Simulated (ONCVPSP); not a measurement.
**Copper: generating and testing an ONCV potential**

Do these settings give a usable potential? It is generated, then checked for transferability, scattering, ghosts and hardness.

The numbers are computed with ONCVPSP 4.0.1.1 (patched build) (LDA (Perdew-Wang 92), scalar-relativistic, spin-unpolarised reference atom).

### Step 1. Starting point

The settings as typed:

- element: copper (Cu, Z = 29)
- type: optimised norm-conserving Vanderbilt (ONCV)
- frozen core: [Ar]
- valence charge: 11
- reference configuration: 3d10 4s1
- partial waves: 4s: rc 1.80 bohr, ncon 5, nbas 8, qcut 4 1/bohr, 1 projector; p scattering state at 0.2 Ha: rc 1.65 bohr, ncon 4, nbas 9, qcut 4.4 1/bohr, 2 projectors, debl 2.9 Ha; 3d: rc 0.80 bohr, ncon 3, nbas 8, qcut 24 1/bohr, 3 projectors, debl 3.9 Ha
- local potential: polynomial inside 0.60 bohr (lpopt 5, dvloc0 0 Ha)
- core correction: not asked for

### Step 2. The generation run

Contents of Cu.dat:

```
# ATOM AND REFERENCE CONFIGURATION
# atsym  z   nc   nv     iexc    psfile
  Cu 29.00    5    2  -001012      upf
#
#   n    l    f
    1    0    2.00
    2    0    2.00
    2    1    6.00
    3    0    2.00
    3    1    6.00
    3    2   10.00
    4    0    1.00
#
# PSEUDOPOTENTIAL AND OPTIMIZATION
# lmax
    2
#
#   l,   rc,      ep,       ncon, nbas, qcut
    0    1.80    0.00    5    8    4.00
    1    1.65    0.20    4    9    4.40
    2    0.80    0.00    3    8   24.00
#
# LOCAL POTENTIAL
# lloc, lpopt,  rc(5),   dvloc0
    4    5    0.60    0.00
#
# VANDERBILT-KLEINMAN-BYLANDER PROJECTORs
# l, nproj, debl
    0    1    3.90
    1    2    2.90
    2    3    3.90
#
# MODEL CORE CHARGE
# icmod, fcfact, rcfact
    0    0.00    0.00
#
# LOG DERIVATIVE ANALYSIS
# epsh1, epsh2, depsh
   -2.00    5.00    0.02
#
# OUTPUT GRID
# rlmax, drl
    6.00    0.01
#
# TEST CONFIGURATIONS
# ncnf
    4
# nvcnf
#   n    l    f
    2
    3    2   10.00
    4    0    0.00
#
    2
    3    2    9.00
    4    0    0.00
#
    2
    3    2    8.00
    4    0    0.00
#
    2
    3    2    7.00
    4    0    0.00
#
```

Command:

```
$ oncvpsp.x < Cu.dat > Cu.out
```

What the program wrote to Cu.out (without the consistency checks and plot data):

```text
ONCVPSP  (Optimized Norm-Conservinng Vanderbilt PSeudopotential)
scalar-relativistic version 4.0.1.1, modified

#   n    l    f        energy (Ha)
    1    0    2.00    -3.2461996E+02
    2    0    2.00    -3.8968717E+01
    2    1    6.00    -3.3678021E+01
    3    0    2.00    -4.1949477E+00
    3    1    6.00    -2.6471307E+00
    3    2   10.00    -1.9566612E-01
    4    0    1.00    -1.7853985E-01

Reference configufation results
  iterations    39
  all-electron total energy (Ha)   -1.65226354D+03

Begin loop to  construct optimized pseudo wave functions
and semi-local pseudopoentials for all angular momenta

Calculating optimized projector #   1

 for l=   0

    Fraction of norm inside rc  0.164964
    Optimizing pswf for qcut=   4.00 a_B^-1,  ecut=   7.99 Ha
    Residual kinetic energy error=  9.87D-04 Ha

    Energy error per electron        Cutoff
         Ha          eV             Ha
         0.01000     0.27211        3.08
         0.00100     0.02721        7.49
         0.00010     0.00272       44.91
         0.00001     0.00027       53.12

   Wellstate for l =  1  n =  4
     eigenvalue =   0.2000
     asymptotic potential =   0.7000
     half-point radius =  3.4851

   Wellstate for l =  1  n =  6
     eigenvalue =   3.1000
     asymptotic potential =   3.6000
     half-point radius =  3.5555

Calculating optimized projector #   1

 for l=   1

    Fraction of norm inside rc  0.115714
    Optimizing pswf for qcut=   4.40 a_B^-1,  ecut=   9.67 Ha
    Residual kinetic energy error=  2.61D-03 Ha

    Energy error per electron        Cutoff
         Ha          eV             Ha
         0.01000     0.27211        1.77
         0.00100     0.02721       38.51
         0.00010     0.00272       96.72
         0.00001     0.00027      126.09

Calculating optimized projector #   2

 for l=   1

    Fraction of norm inside rc  0.121998
    Optimizing pswf for qcut=   4.40 a_B^-1,  ecut=   9.67 Ha
    Residual kinetic energy error=  1.25D-01 Ha

    Energy error per electron        Cutoff
         Ha          eV             Ha
         0.01000     0.27211       19.76
         0.00100     0.02721      109.33
         0.00010     0.00272      130.97
         0.00001     0.00027      170.32

   Wellstate for l =  2  n =  5
     eigenvalue =   3.7043
     asymptotic potential =   4.2043
     half-point radius =  2.5030

   Wellstate for l =  2  n =  6
     eigenvalue =   7.6043
     asymptotic potential =   8.1043
     half-point radius =  2.3115

Calculating optimized projector #   1

 for l=   2

    Fraction of norm inside rc  0.451480
    Optimizing pswf for qcut=  24.02 a_B^-1,  ecut= 288.58 Ha
    Residual kinetic energy error=  1.42D-05 Ha

    Energy error per electron        Cutoff
         Ha          eV             Ha
         0.01000     0.27211      126.47
         0.00100     0.02721      155.18
         0.00010     0.00272      180.11
         0.00001     0.00027      527.58

Calculating optimized projector #   2

 for l=   2

    Fraction of norm inside rc  0.056118
    Optimizing pswf for qcut=  24.02 a_B^-1,  ecut= 288.58 Ha
    Residual kinetic energy error=  2.44D-10 Ha

    Energy error per electron        Cutoff
         Ha          eV             Ha
         0.01000     0.27211      114.85
         0.00100     0.02721      151.49
         0.00010     0.00272      181.63
         0.00001     0.00027      208.06

Calculating optimized projector #   3

 for l=   2

    Fraction of norm inside rc  0.036205
    Optimizing pswf for qcut=  24.02 a_B^-1,  ecut= 288.58 Ha
    Residual kinetic energy error=  3.53D-09 Ha

    Energy error per electron        Cutoff
         Ha          eV             Ha
         0.01000     0.27211      124.25
         0.00100     0.02721      163.20
         0.00010     0.00272      196.05
         0.00001     0.00027      224.18

Construct Vanderbilt / Kleinmman-Bylander projectors

B matrix Hermiticity error, ll=   1
   1   2   -1.3018E-04

  Orthonormal projector coefficients -2.0520E+02  4.1496E+00

B matrix Hermiticity error, ll=   2
   1   2   -4.9523E-04
   1   3    8.3256E-04
   2   3    2.0821E-04

  Orthonormal projector coefficients -3.5430E+01 -9.9214E+00 -1.2176E+00

Pseudoatom total energy  -49.897927

Diagnostic tests using Vanderbilt-Kleinman-Bylander pseudopotentials
  1 or more projectors used as specified by nproj input data

   l    rcore       rmatch      e in        delta e   norm test  slope test

   0   1.8024813   1.8572085  -0.1785398  -0.0000001   1.0000016   0.9999971

   1   1.6576736   1.7080042   0.2000000   0.0000084   1.0003068   1.0003068
run_diag: lschvkbbe ERROR   2   2   1  60  3.09999999E+00  2.74000000E+00
   1   1.6576736   1.7080042   3.1000000  -0.3600000   0.1089776   0.1625467

   2   0.8037914   0.8281963  -0.1956661  -0.0022636   0.9992651   0.9941734
   2   0.8037914   0.8281963   3.7043339  -0.0022236   1.0000559   1.0000559
   2   0.8037914   0.8281963   7.6043339   0.0000526   1.0008145   1.0008145

 Testing for bound ghosts
   n   l    E NL Schr. Eq   E Basis Diag.   E Cutoff

       0                      -16.560623     57.16  WARNING - GHOST(-)
   1   0       -0.178540       -0.153059     57.16

       1                     -185.561609    142.52  WARNING - GHOST(-)
       1                       -1.172494    142.52  WARNING - GHOST(-)
   2   1       -0.028668        0.094852    142.52

   3   2       -0.197930       -0.128377    684.86

 Testing for highly-localized positive-energy ghosts
       l    <radius>/rc     E Basis Diag.   E Cutoff

Test configuration 0

   n   l     f        eae           eps        diff
   1   0  2.0000 -324.61996195
   2   0  2.0000  -38.96871653
   2   1  6.0000  -33.67802090
   3   0  2.0000   -4.19494765
   3   1  6.0000   -2.64713068
   3   2 10.0000   -0.19566612   -0.19792968   -2.26D-03
   4   0  1.0000   -0.17853985   -0.17853994   -9.49D-08

    Total energies and differences
      AE_ref= -1.65226354D+03  AE_tst= -1.65226354D+03  dif=  0.00D+00
      PS_ref= -4.98979274D+01  PS_tst= -4.98979274D+01  dif= -7.11D-15
      PSP excitation error=  7.11D-15

Test configuration 1

   n   l     f        eae           eps        diff
   1   0  2.0000 -324.93950587
   2   0  2.0000  -39.27851046
   2   1  6.0000  -33.98869132
   3   0  2.0000   -4.51415194
   3   1  6.0000   -2.96742625
   3   2 10.0000   -0.51474213   -0.51593814   -1.20D-03

    Total energies and differences
      AE_ref= -1.65226354D+03  AE_tst= -1.65195377D+03  dif=  3.10D-01
      PS_ref= -4.98979274D+01  PS_tst= -4.95877447D+01  dif=  3.10D-01
      PSP excitation error= -4.20D-04

Test configuration 2

   n   l     f        eae           eps        diff
   1   0  2.0000 -325.56606652
   2   0  2.0000  -39.91728589
   2   1  6.0000  -34.62600406
   3   0  2.0000   -5.13741963
   3   1  6.0000   -3.58579148
   3   2  9.0000   -1.10195248   -1.10723181   -5.28D-03

    Total energies and differences
      AE_ref= -1.65226354D+03  AE_tst= -1.65115671D+03  dif=  1.11D+00
      PS_ref= -4.98979274D+01  PS_tst= -4.87879878D+01  dif=  1.11D+00
      PSP excitation error= -3.11D-03

Test configuration 3

psatom: WARNING lschvkbb convergence error n,l,iter=   3   2   3
ea(ii),et,emin,emax -1.979297E-01 -2.177226E-01 -2.177226E-01 -2.177226E-01
run_config: WARNING for fully non-local PS atom, stg. 1
 WARNING no output for configuration 4

Test configuration 4

psatom: WARNING lschvkbb convergence error n,l,iter=   3   2   3
ea(ii),et,emin,emax -1.979297E-01 -2.177226E-01 -2.177226E-01 -2.177226E-01
run_config: WARNING for fully non-local PS atom, stg. 1
 WARNING no output for configuration 5
```

It took 5.8 s on 1 thread of Neoverse-N1, shared host.

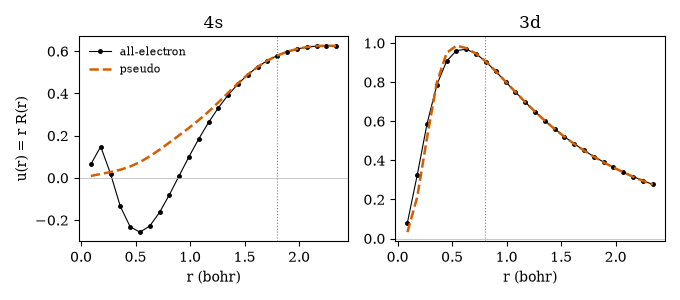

Bound waves of the atom and their pseudo partners (4s, 3d), with the matching radii dotted. The curves join 26 sampled radii, too few to resolve the innermost nodes.

### Step 3. The configuration tests of the same run

2 tests gave no usable energy difference (3d8 4s0; 3d7 4s0).

The tests as a table, with energies relative to 3d10 4s1.

```tsv
valence configuration	charge	ΔE all-electron (eV)	error AE − PS (meV)
3d10 4s0	+1	8.429	-11
3d9 4s0	+2	30.118	-85
```

### Step 4. Logarithmic derivatives

Taken from the files of the generation run. The phase is arctan(r·R′/R) of the radial function R, unwrapped, with energies in Ha. A pole is an energy at which the radial function vanishes at the test radius. The pseudo phase is shifted by a multiple of π to meet the all-electron one at the reference energy. Levels narrower than the energy grid can be missing from the poles. The last column is the largest difference on the grid between −0.5 and +0.5 Ha.

```tsv
channel	radius (bohr)	reference (Ha)	poles AE	poles PS	window around the reference with phases within 0.05 rad (Ha)	largest difference near zero (rad)
s	1.82	-0.18	2.80	1.37, 4.26	below 0.7	0.022
p	1.68	0.20	4.65	-1.13, 4.71	above -0.7	0.012
d	0.81	-0.20	4.36	4.36	the whole range	0.002
```

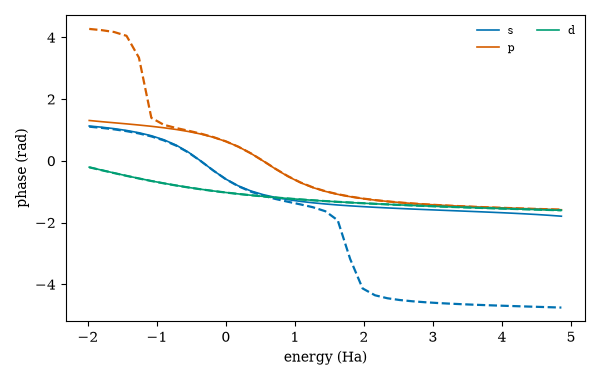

Phases by channel: all-electron solid, pseudo dashed.

### Step 5. Convergence and ghost test

Read off the output, the cutoffs (Ha) at which the residual kinetic energy of the hardest occupied pseudo-wave falls to 1 and 0.1 mHa per electron: 155 Ha and 180 Ha.

The program's own ghost test: GHOST(-) flagged for s at -450.6 eV, p at -5049.4 eV, p at -31.9 eV; no localised positive-energy state flagged.

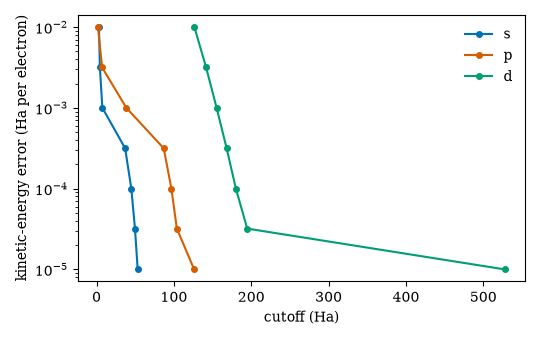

Convergence profile of the first projector's wave in each channel.

### Step 6. Summary of results

| quantity | value |
| --- | --- |
| cutoffs for 1 and 0.1 mHa per electron, occupied waves | 155 Ha and 180 Ha |
| bound ghosts | s at -450.64 eV, p at -5049.39 eV, p at -31.91 eV |
| GHOST(+) flags | none at low energy |
| largest miss of a reference level | 61 meV (3d) |
| largest test error (AE − PS) | -85 meV, for 3d9 4s0 (2 tests unsolved) |
| largest phase difference near zero energy, channels read | 0.022 rad |

What this shows: A bound ghost (s, p) makes it unfit for use: electrons can fall into a state that the atom doesn't have. Already in the reference configuration the 3d level is off by 61 meV. The worst unpolarised test, 3d9 4s0, is off by 85 meV on 30.1 eV; by total energies transferability rates as fair where solved. Of the tests 2 gave no usable energy difference, which is a warning in itself. The potential is very hard: the looser tolerance needs 155 Ha. At the looser tolerance the 3d wave is the slowest; 4s needs 7 Ha. Near zero energy the phases of the channels with partial waves agree within 0.022 rad. The pseudo curves have a pole with no partner nearby in the atom's: p at -1.13 Ha. All of this concerns the isolated atom, not yet a solid.
